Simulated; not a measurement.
# NbB2/SiC/Mg: conductance against the thickness of the layer, part 5 of 6

How fast does the current through NbB2/SiC/Mg fall with each added layer? The lower electrode is NbB2 AlB2(0001), the upper one Mg hcp(0001); the barrier is SiC wurtzite(0001) (whole bilayers). In the first transport cell, after relaxation, the nearest pair of electrode and barrier is Nb–C at 2.17 Å, along the normal, at the lower face and Mg–Si at 2.92 Å, at a slant, at the upper one. All share a net of side 3.09 Å, which strains the lower electrode by -0.6 %, the upper one by -3.1 % and the barrier by +0.0 %, against typed lattice constants near PBE's. The first steps treat the bulk electrodes alone.

PBE DFT, plane waves, PAW files (the session's first sound run).

So far, transmission at the Fermi level (a spin, zone mean): step 5 (T(E) of the junction) 0.00880; step 6 (conductance on a fine mesh, atomic planes in the barrier 4, gap between the …) 0.141; step 7 (conductance, 41 atoms) 0.0136. Also channels of the lower lead: step 5 1.41; step 7 1.34.

**8. Conductance on a fine mesh, atomic planes in the barrier 12, gap between the electrodes 17.78 Å**

Level of this step: PBE DFT, plane waves, PAW files; ballistic transmission by layer matching between semi-infinite leads.

System of this step: NbB2/SiC/Mg. The cell holds 45 atoms: 8 Nb, 14 B, 6 C, 6 Si and 11 Mg. Cell: a = 3.090 Å, b = 3.090 Å, c = 81.330 Å, α = 90.0°, β = 90.0°, γ = 120.0°. Regions: left electrode, 22 atoms (8 Nb and 14 B); barrier, 12 atoms (6 C and 6 Si); right electrode, 11 atoms (11 Mg). Vacuum lies along c.

Barrier layers are added or taken out in the middle, and the relaxed faces stay.

input.yaml

```yaml
crystal:
  lattice:
    - [3.09, 0.0, 0.0]
    - [-1.545, 2.6760184977, 0.0]
    - [0.0, 0.0, 81.3297001148]
  atoms:
    - { symbol: Nb, position: [0.0, 0.0, 0.0860694186] }
    - { symbol: B, position: [0.33333333, 0.66666667, 0.1066528168] }
    - { symbol: B, position: [0.66666667, 0.33333333, 0.1066528168] }
    - { symbol: Nb, position: [0.0, 0.0, 0.127236215] }
    - { symbol: B, position: [0.33333333, 0.66666667, 0.1478196132] }
    - { symbol: B, position: [0.66666667, 0.33333333, 0.1478196132] }
    - { symbol: Nb, position: [0.0, 0.0, 0.1684030114] }
    - { symbol: B, position: [0.33333333, 0.66666667, 0.1889864097] }
    - { symbol: B, position: [0.66666667, 0.33333333, 0.1889864097] }
    - { symbol: Nb, position: [0.0, 0.0, 0.2095698079] }
    - { symbol: B, position: [0.33333333, 0.66666667, 0.2301532061] }
    - { symbol: B, position: [0.66666667, 0.33333333, 0.2301532061] }
    - { symbol: Nb, position: [0.0, 0.0, 0.2507366043] }
    - { symbol: B, position: [0.33333333, 0.66666667, 0.2713200026] }
    - { symbol: B, position: [0.66666667, 0.33333333, 0.2713200026] }
    - { symbol: Nb, position: [0.0, 0.0, 0.2919034008] }
    - { symbol: B, position: [0.33333333, 0.66666667, 0.312486799] }
    - { symbol: B, position: [0.66666667, 0.33333333, 0.312486799] }
    - { symbol: Nb, position: [0.0, 0.0, 0.3330701972] }
    - { symbol: B, position: [0.33333333, 0.66666667, 0.3536535955] }
    - { symbol: B, position: [0.66666667, 0.33333333, 0.3536535955] }
    - { symbol: Nb, position: [0.0, 0.0, 0.3733889855] }
    - { symbol: C, position: [0.0, 0.0, 0.4000724943] }
    - { symbol: Si, position: [0.33333333, 0.66666667, 0.4071776974] }
    - { symbol: C, position: [0.33333333, 0.66666667, 0.4310931684] }
    - { symbol: Si, position: [0.0, 0.0, 0.4384707256] }
    - { symbol: C, position: [0.0, 0.0, 0.4622354238] }
    - { symbol: Si, position: [0.33333333, 0.66666667, 0.4696535593] }
    - { symbol: C, position: [0.33333333, 0.66666667, 0.493446898] }
    - { symbol: Si, position: [0.0, 0.0, 0.5008244553] }
    - { symbol: C, position: [0.0, 0.0, 0.5245891534] }
    - { symbol: Si, position: [0.33333333, 0.66666667, 0.5320072889] }
    - { symbol: C, position: [0.33333333, 0.66666667, 0.5558006277] }
    - { symbol: Si, position: [0.0, 0.0, 0.5635774408] }
    - { symbol: Mg, position: [0.33333333, 0.66666667, 0.5919668469] }
    - { symbol: Mg, position: [0.0, 0.0, 0.6242934826] }
    - { symbol: Mg, position: [0.33333333, 0.66666667, 0.6564753825] }
    - { symbol: Mg, position: [0.0, 0.0, 0.6886572823] }
    - { symbol: Mg, position: [0.33333333, 0.66666667, 0.7208391822] }
    - { symbol: Mg, position: [0.0, 0.0, 0.7530210821] }
    - { symbol: Mg, position: [0.33333333, 0.66666667, 0.785202982] }
    - { symbol: Mg, position: [0.0, 0.0, 0.8173848818] }
    - { symbol: Mg, position: [0.33333333, 0.66666667, 0.8495667817] }
    - { symbol: Mg, position: [0.0, 0.0, 0.8817486816] }
    - { symbol: Mg, position: [0.33333333, 0.66666667, 0.9139305814] }
kpoints:
  mp_grid: { grid: [12, 12, 1] }
scf:
  occupations: { method: fermi_dirac, width: 0.1 }
  max_iter: 150
hamiltonian:
  xc: pbe
output:
  transmission:
    kmesh: [30, 30]
    e_range: [-0.26, 0.27]
    de: 0.0375
    leads: [[9, 12], [39, 41]]
```

Started as:

```bash
$ dft run input.yaml --threads 4 --pin off --max-ram 10240MiB --backend cpu --events-out ev --progress --plain --runs-dir out
```

Numbers of over 12 decimals in the logs are rounded to 6 here.

The program printed:

```text
[...]
Crystal: 45 atoms, lattice volume = 672.507 Å³
Basis set: ecut = 420 eV, 13075 PW (Γ)
Bands: 197, of which v1, the nominal top of the filled ones, is band 152 counted from 1 (151 counted from 0)
Symmetry: 6 space group operations
[...]
k-points: 19 of 144 (time reversal used)
[...]
channels       : 1.338889e0 a spin
[...]
slowest decay  : 0.0364 /Å at (0.3333, 0.3333)
[...]
filled         : 29.5 meV under the level at which it is neutral
    channels       : 8.411111e-1 a spin
[...]
slowest decay  : 0.0110 /Å at (0.3000, 0.0333)
  junction   : crystal 0 to crystal 1, 20.13 to 58.01 Å
    transmission   : 6.166582e-4 a spin
[...]
resistance     : 1.8786e0 Ω µm² beyond half of each lead's own
[key lines of the parts left out:]
SCF converged after 11 iterations
Free energy (F): -65098.448482 eV
Fermi energy:    9.299342 eV
```

Wall time 4 min (4 threads of Arm Neoverse V2, shared host); peak memory 3.8 GiB.

G = 5.3e11 S/m² (1/G = 1.88 Ω µm²), 0.044 times the step before of this kind. The largest error estimate is 36 %, from the mesh across the current. In the worse lead the potential repeats within 14 meV, which the program lets pass, though it still puts 29 % of error on the junction's conductance through them.

**9. Side by side**

Times are for 4 threads of Arm Neoverse V2, shared host. Results by setting:

| no. | gap between the electrodes (Å) | junction conductance (S/m²) | resistance-area product beyond the leads (Ω um²) | time | memory (GiB) |
| --- | --- | --- | --- | --- | --- |
| 1 | 7.63 | 1.31e14 | 0.006639 | 3.3 min | 3.0 |
| 2 | 12.71 | 1.20e13 | 0.08257 | 3.8 min | 3.3 |
| 3 | 17.78 | 5.32e11 | 1.879 | 4 min | 3.8 |

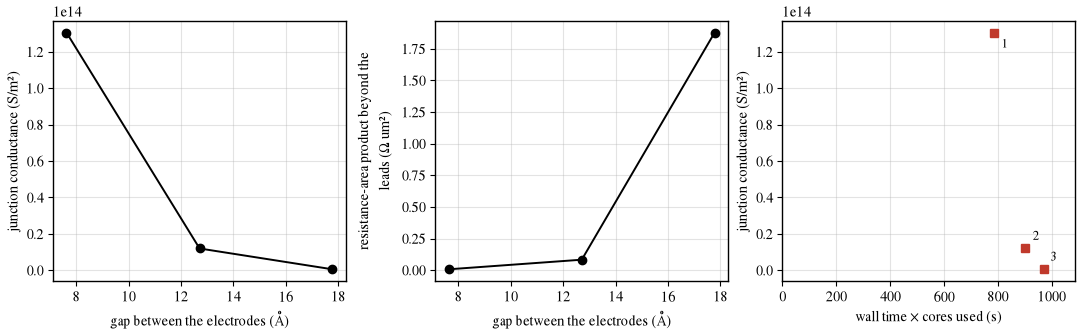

The series as plots; the last panel sets the first result against cost, with the runs numbered as in the table.

The runs together. The transmission, zone mean by energy, zero at the Fermi level:

| energy (eV) | 7.63 | 12.71 | 17.78 |
| --- | --- | --- | --- |
| -0.260 | 0.129 | 0.0201 | 7.1e-4 |
| -0.223 | 0.126 | 0.0161 | 0.00215 |
| -0.185 | 0.137 | 0.0141 | 0.00113 |
| -0.147 | 0.133 | 0.0173 | 8.8e-4 |
| -0.110 | 0.143 | 0.0201 | 7.7e-4 |
| -0.072 | 0.155 | 0.0145 | 8.1e-4 |
| -0.035 | 0.143 | 0.0114 | 4.9e-4 |
| 0.003 | 0.141 | 0.0136 | 6.2e-4 |
| 0.040 | 0.136 | 0.0118 | 3.6e-4 |
| 0.077 | 0.132 | 0.0107 | 3.5e-4 |
| 0.115 | 0.131 | 0.0115 | 3.1e-4 |
| 0.152 | 0.123 | 0.0155 | 4.6e-4 |
| 0.190 | 0.114 | 0.0137 | 3.6e-4 |
| 0.228 | 0.0993 | 0.00983 | 2.3e-4 |
| 0.265 | 0.105 | 0.00824 | 2.4e-4 |

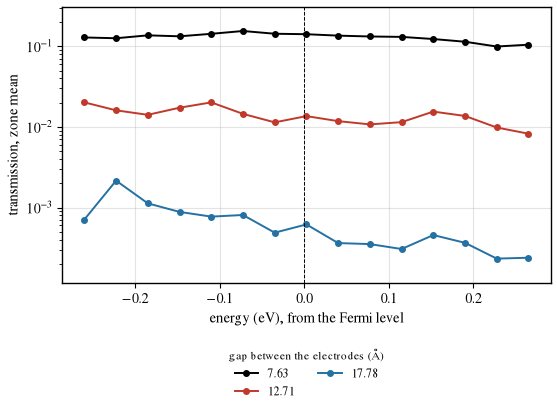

Transmission, zone mean, plotted against energy.

**10. Decay with thickness**

This step: Fit of the logarithm of the conductance against the barrier's thickness, from PBE DFT, plane waves, PAW files.

No new run: the logarithm is fitted against the thickness.

This step gave:

- decay constant of the conductance: 0.54 Å⁻¹
- r.m.s. misfit of ln G: 0.17

From the end points alone, β = ln(1.31e+14 / 5.32e+11) / 10.15 Å = 5.50 / 10.15 Å = 0.54 Å⁻¹.

**11. A repeat with changed settings, 41 atoms**

This step: PBE DFT, plane waves, PAW files; ballistic transmission by layer matching between semi-infinite leads; changed: scf.occupations.method = "gaussian", scf.occupations.width = 0.001.

System of this step: NbB2/SiC/Mg. The cell holds 41 atoms: 8 Nb, 14 B, 4 C, 4 Si and 11 Mg. Cell: a = 3.090 Å, b = 3.090 Å, c = 76.258 Å, α = 90.0°, β = 90.0°, γ = 120.0°. Regions: left electrode, 22 atoms (8 Nb and 14 B); barrier, 8 atoms (4 C and 4 Si); right electrode, 11 atoms (11 Mg). Vacuum lies along c.

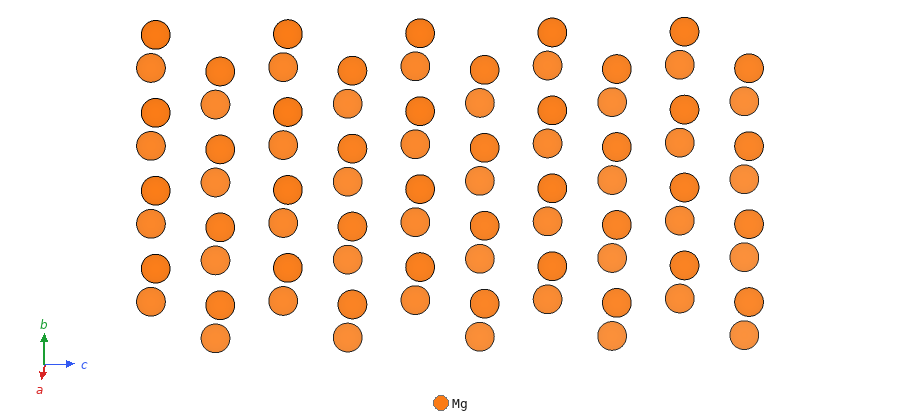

The cell of this step (niobium teal, boron green, carbon dark grey, silicon blue, magnesium orange). Drawn is a stretch of 24 Å of the 62 Å that the atoms span along c, seen along the normal of the bc plane, with neighbouring cells across it.

This run repeats an earlier one, its twin (the spectrum run, 8 atomic planes between the electrodes), with two settings changed (scf.occupations.method, scf.occupations.width; files written aside). It is meant to test how much rests on the smearing. Where the input is shown as a difference, that is against the step before, not the twin.

input.yaml

```yaml
crystal:
  lattice:
    - [3.09, 0.0, 0.0]
    - [-1.545, 2.6760184977, 0.0]
    - [0.0, 0.0, 76.2584899797]
  atoms:
    - { symbol: Nb, position: [0.0, 0.0, 0.0917930581] }
    - { symbol: B, position: [0.33333333, 0.66666667, 0.1137452578] }
    - { symbol: B, position: [0.66666667, 0.33333333, 0.1137452578] }
    - { symbol: Nb, position: [0.0, 0.0, 0.1356974576] }
    - { symbol: B, position: [0.33333333, 0.66666667, 0.1576496573] }
    - { symbol: B, position: [0.66666667, 0.33333333, 0.1576496573] }
    - { symbol: Nb, position: [0.0, 0.0, 0.1796018571] }
    - { symbol: B, position: [0.33333333, 0.66666667, 0.2015540568] }
    - { symbol: B, position: [0.66666667, 0.33333333, 0.2015540568] }
    - { symbol: Nb, position: [0.0, 0.0, 0.2235062566] }
    - { symbol: B, position: [0.33333333, 0.66666667, 0.2454584564] }
    - { symbol: B, position: [0.66666667, 0.33333333, 0.2454584564] }
    - { symbol: Nb, position: [0.0, 0.0, 0.2674106561] }
    - { symbol: B, position: [0.33333333, 0.66666667, 0.2893628559] }
    - { symbol: B, position: [0.66666667, 0.33333333, 0.2893628559] }
    - { symbol: Nb, position: [0.0, 0.0, 0.3113150556] }
    - { symbol: B, position: [0.33333333, 0.66666667, 0.3332672554] }
    - { symbol: B, position: [0.66666667, 0.33333333, 0.3332672554] }
    - { symbol: Nb, position: [0.0, 0.0, 0.3552194551] }
    - { symbol: B, position: [0.33333333, 0.66666667, 0.3771716549] }
    - { symbol: B, position: [0.66666667, 0.33333333, 0.3771716549] }
    - { symbol: Nb, position: [0.0, 0.0, 0.3982194537] }
    - { symbol: C, position: [0.0, 0.0, 0.426677423] }
    - { symbol: Si, position: [0.33333333, 0.66666667, 0.434255124] }
    - { symbol: C, position: [0.33333333, 0.66666667, 0.4597609802] }
    - { symbol: Si, position: [0.0, 0.0, 0.467629147] }
    - { symbol: C, position: [0.0, 0.0, 0.492974204] }
    - { symbol: Si, position: [0.33333333, 0.66666667, 0.5008856475] }
    - { symbol: C, position: [0.33333333, 0.66666667, 0.5262612497] }
    - { symbol: Si, position: [0.0, 0.0, 0.534555223] }
    - { symbol: Mg, position: [0.33333333, 0.66666667, 0.5648325323] }
    - { symbol: Mg, position: [0.0, 0.0, 0.5993088979] }
    - { symbol: Mg, position: [0.33333333, 0.66666667, 0.6336309028] }
    - { symbol: Mg, position: [0.0, 0.0, 0.6679529077] }
    - { symbol: Mg, position: [0.33333333, 0.66666667, 0.7022749126] }
    - { symbol: Mg, position: [0.0, 0.0, 0.7365969175] }
    - { symbol: Mg, position: [0.33333333, 0.66666667, 0.7709189224] }
    - { symbol: Mg, position: [0.0, 0.0, 0.8052409273] }
    - { symbol: Mg, position: [0.33333333, 0.66666667, 0.8395629321] }
    - { symbol: Mg, position: [0.0, 0.0, 0.873884937] }
    - { symbol: Mg, position: [0.33333333, 0.66666667, 0.9082069419] }
kpoints:
  mp_grid: { grid: [12, 12, 1] }
scf:
  occupations: { method: gaussian, width: 0.001 }
  max_iter: 150
hamiltonian:
  xc: pbe
output:
  transmission:
    kmesh: [12, 12]
    e_range: [-2.5, 2.5]
    de: 0.1
    leads: [[9, 12], [35, 37]]
  dos: { projected: true, e_range: [-6, 5], de: 0.05 }
  write_potential: true
  write_density: true
  volumetric_format: npy
```

The program printed:

```text
[...]
Crystal: 41 atoms, lattice volume = 630.574 Å³
Basis set: ecut = 420 eV, 12255 PW (Γ)
Bands: 185, of which v1, the nominal top of the filled ones, is band 144 counted from 1 (143 counted from 0)
Symmetry: 6 space group operations
[...]
k-points: 19 of 144 (time reversal used)
[...]
SCF iter   1: F=—  HF=-63324.538804 eV  |F-HF|=—  |Δ(HF+E_count)|=         —  Δρ=1.14e-2  dr2=3.64e2  ethr=1.77e-3  ⟨swp⟩=13.1  Hψ=22230  notcnv=0  defer=232
[...]
SCF iter  50: F=-63323.910417 eV  HF=-63323.910417 eV  |F-HF|=7.60e-8  |Δ(HF+E_count)|=   1.25e-9  Δρ=5.93e-7  dr2=7.89e-8  ethr=3.47e-11  ⟨swp⟩=26.8  Hψ=29521  notcnv=0
SCF 1 converged in 50 iterations: F = -63323.910417 eV  dr2 = 7.89e-8
[...]
transmission: 132 of 1311 steps passed
transmission: 263 of 1311 steps passed
[...]
transmission: 1311 of 1311 steps passed
[...]
SCF converged after 50 iterations
Free energy (F): -63323.910417 eV
[...]
Internal energy: -63323.910339 eV  (E = F + TS)
E sigma→0 (E₀):  -63323.910378 eV
Entropy (-TS):   -0.000079 eV (-0.002 meV/atom)
Fermi energy:    9.234927 eV
[...]
--- Band table (eV; the first three rows and the last of 19) ---
  k-point 0: bands = [... 140 lower, 8.2792, 8.2792, 8.3560, 8.3560, 8.3845, 8.6265, 8.7814, 8.7814, ... 37 higher]
  k-point 1: bands = [... 140 lower, 8.1705, 8.2475, 8.4803, 8.5222, 8.5687, 8.7333, 8.8343, 8.9222, ... 37 higher]
  k-point 2: bands = [... 140 lower, 8.2701, 8.6529, 8.6855, 8.8048, 8.8792, 9.0102, 9.0721, 9.1528, ... 37 higher]
  k-point 18: bands = [... 140 lower, 9.1897, 9.2065, 9.3048, 9.4364, 9.4739, 9.4821, 9.4922, 9.4935, ... 37 higher]
--- Transmission ---
  basis      : 73 plane waves across, 69 finite elements along
  points     : 19, standing for a mesh of 12 x 12
[...]
channels       : 1.409722e0 a spin
[...]
slowest decay  : 0.0478 /Å at (0.3333, 0.3333)
[...]
channels       : 1.006944e0 a spin
[...]
slowest decay  : 0.0165 /Å at (0.1667, 0.1667)
  junction   : crystal 0 to crystal 1, 20.13 to 52.94 Å
    transmission   : 4.009789e-2 a spin
[...]
```

The job ended after 8 min (4 threads; peak memory 3.9 GiB).

Numbers from this step:

```yaml
free_energy: -63323.9104 eV
fermi_energy: 9.235 eV
transmission_at_the_fermi_level_a_spin_zone_mean: 0.04010
channels_of_the_lower_lead: 1.410
channels_of_the_upper_lead: 1.007
potential_step_in_the_lower_lead: 22.8 meV
potential_step_in_the_upper_lead: 58.2 meV
```

One spin. Transmission, zone mean against energy, zero at the Fermi level:

| energy (eV) | transmission, zone mean |
| --- | --- |
| -2.5000 | 0.0375 |
| -2.3000 | 0.0410 |
| -2.1000 | 0.0356 |
| -2.0000 | 0.0142 |
| -1.8000 | 0.00644 |
| -1.5000 | 0.00579 |
| -1.3000 | 0.00798 |
| -1.1000 | 0.0473 |
| -1.0000 | 0.02 |
| -0.8000 | 0.0110 |
| -0.5000 | 0.00768 |
| -0.3000 | 0.0330 |
| 0.0000 | 0.0401 |
| 0.2000 | 0.0175 |
| 0.5000 | 0.0341 |
| 0.7000 | 0.00675 |
| 1.0000 | 0.00387 |
| 1.2000 | 0.00515 |
| 1.5000 | 0.00508 |
| 1.7000 | 0.00704 |
| 2.0000 | 0.00536 |
| 2.2000 | 0.00697 |
| 2.3000 | 0.0369 |
| 2.5000 | 0.0300 |

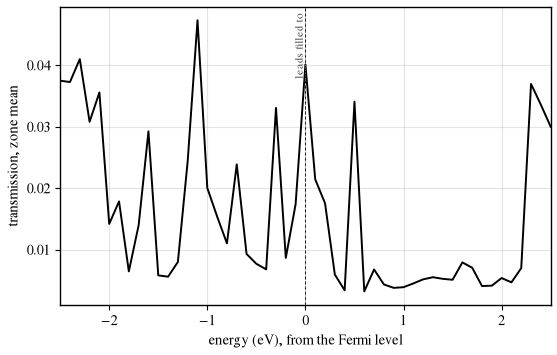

Transmission, zone mean, plotted against energy.

One spin. The open channels, zone mean by energy, zero at the Fermi level:

| energy (eV) | lower lead | upper lead |
| --- | --- | --- |
| -2.50 | 0.646 | 0.840 |
| -2.20 | 0.354 | 0.840 |
| -1.90 | 0.257 | 0.875 |
| -1.60 | 0.354 | 0.958 |
| -1.30 | 0.479 | 0.965 |
| -1.00 | 0.701 | 1.01 |
| -0.70 | 0.910 | 0.799 |
| -0.40 | 1.08 | 0.812 |
| -0.10 | 1.24 | 0.840 |
| 0.00 | 1.41 | 1.01 |
| 0.10 | 1.44 | 0.799 |
| 0.40 | 1.79 | 0.979 |
| 0.70 | 2.08 | 1.19 |
| 1.00 | 2.08 | 1.35 |
| 1.30 | 2.12 | 1.23 |
| 1.60 | 1.62 | 1.23 |
| 1.90 | 1.56 | 1.27 |
| 2.20 | 1.81 | 1.26 |
| 2.50 | 2.06 | 1.38 |

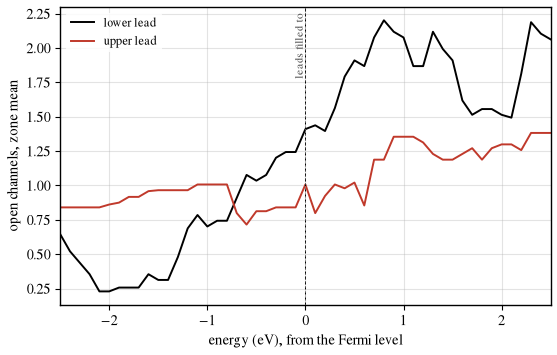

Open channels, zone mean against energy.

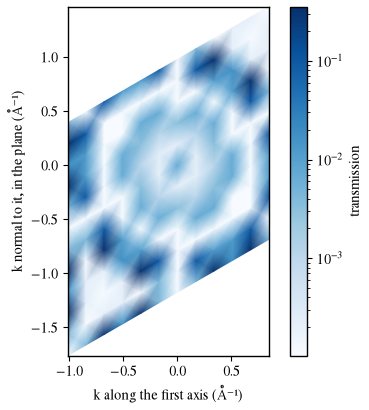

Transmission over k1 and k2. At 0.0000 eV from the Fermi level; zeros and values more than six decades under the largest are shown at that floor.

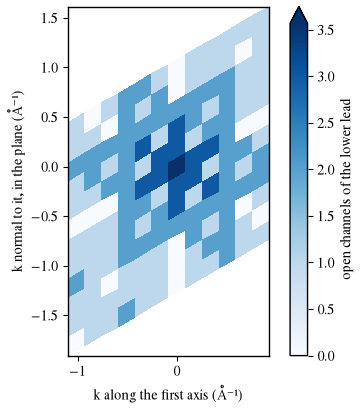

Open channels of the lower lead over k1 and k2. At 0.0000 eV from the Fermi level.

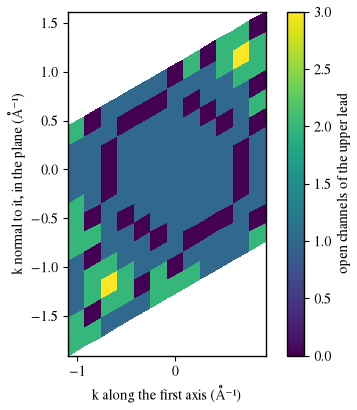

Open channels of the upper lead over k1 and k2. At 0.0000 eV from the Fermi level.

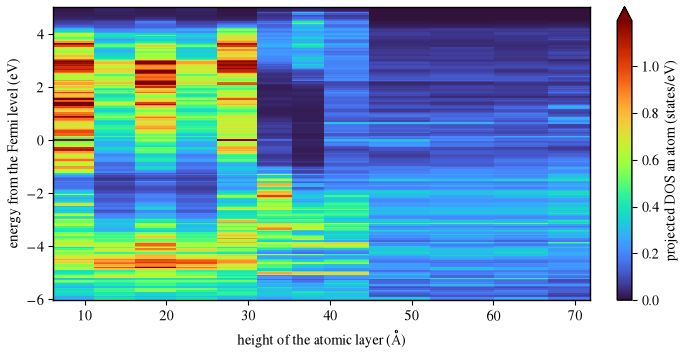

Projected DOS an atom over height of the atomic layer and energy from the Fermi level. Layers: Nb B2 Nb B2 Nb B2 Nb B2 Nb B2 Nb B2 Nb B2 Nb C Si C Si C Si C Si Mg Mg Mg Mg Mg Mg Mg Mg Mg Mg Mg; projections on atoms miss part of the total, and the computed bands can run out at the top of the range; a column is the mean of 3 neighbouring layers, the last of those left over.

The transmission at the Fermi level, both spins, is 0.0802 against 0.0176 in the twin: a factor of 4.6, at 2.5 times the CPU time.

(Continued in part 6 of 6.)

[Logs are printed without paths, hosts, clocks, repeated set-up lines and the standing remarks that a program may print on its own settings, such as how far it seeks lower states.]

[Hosts, paths, dates, database ids (printed as entryN), source tags and the programs' standing remarks are cut or masked in the printed files.]
